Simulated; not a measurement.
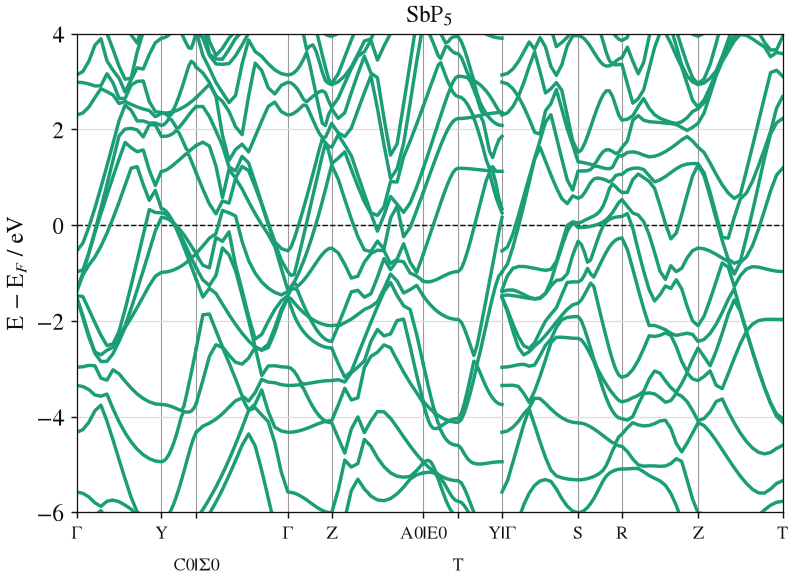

Band structure. Energies are counted from the Fermi level.

Calculation on SbP5, space group Cmmm (No. 65), 6 atoms in the cell.

Level of theory: DFT PBE, scalar-relativistic, plane waves, PAW, no spin polarisation, 10×10×6 k mesh, 420 eV cutoff, Gaussian smearing of 0.1 eV.

**Does this material conduct, going by its bands?**

A metal: 6 bands cross the Fermi level along this path.

**On which lines of the path do bands cross the Fermi level?**

Bands cross the Fermi level on every line of the path.

The structure is an invented one, so it need not be a known or stable phase.

Time and hardware: the PBE single point behind this (6 atoms in its input) took 1.8 min (wall time) on one thread of Intel Xeon at 2.7 GHz, with a peak memory of 0.8 GiB. The host was shared, and the program was a development build.
